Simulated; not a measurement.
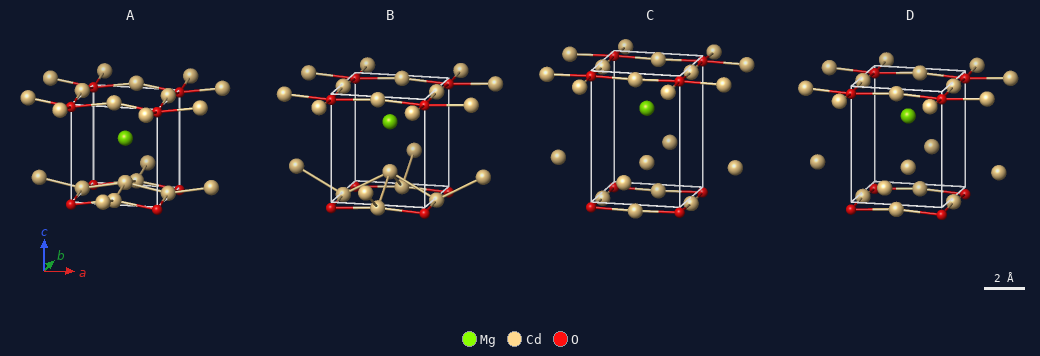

4 geometries from one relaxation of crystalline MgCd3O (a generated structure, set up in P4mm) (coarse preliminary run), in shuffled order. Style: ball-and-stick. Shown: the cell of the calculation, slightly off an axis.

The calculation used DFT PBE, scalar-relativistic, plane waves, PAW. (plane-wave cutoff 420 eV; k-point mesh 4 × 4 × 4; occupations gaussian; smearing width 0.1 eV; no spin polarisation; cell and atoms relaxed; force threshold 0.04 eV/Å; at most 70 steps)

### Order the frames from highest to lowest energy.

A, B, D, C. They are steps 0, 3, 8, 14, at +1019 meV per atom, +105 meV per atom, +78.9 meV per atom relative to the last. The largest move relative to the cell is that of a Cd atom, 0.80 Å along +c. Largest moves by element: Cd 0.80 Å, Mg 0.53 Å, O 0.10 Å. The drawn cell changes as follows: a = b 4.488 → 4.616 Å (+2.8 %), c 5.062 → 6.808 Å (+34.5 %); the volume changes by +42.3 %. Among the contacts that change: Cd–Mg 2.763 → 3.995 Å, Cd–Cd 2.284 → 3.046 Å, Cd–Mg 2.299 → 2.814 Å, Cd–O 2.270 → 2.308 Å. Among the angles between lasting bonds that change: Cd–O–Cd 162.5° → 177.5°, O–Cd–O 162.5° → 177.5°. The space group stays P4mm (No. 99). After 11 accepted moves (14 points after the start) the energy has fallen by 1019 meV per atom. The largest force component goes from 2.6 to 0.021 eV/Å. Pressure: 35.42 GPa at the start and 0.18 GPa at the end. The line search rejected the trial step at point 7 of the run, counted from 0. At 2 points the geometry stayed and the basis and grid were re-selected for the new cell (energy shift of 36.9 meV per atom at most each time).

Time and hardware: the PBE cell relaxation behind this (5 atoms in its input) took 4 min of wall time on one thread of Intel Xeon at 2.5 GHz (Skylake/Cascade Lake), with a peak memory of 0.44 GiB. The command was `dft run input.yaml --threads 1 --pin off --max-ram 2560MiB --backend cpu --events-out ev --progress --plain --runs-dir out`. The host was shared, so the time is rough. The program was a development build.
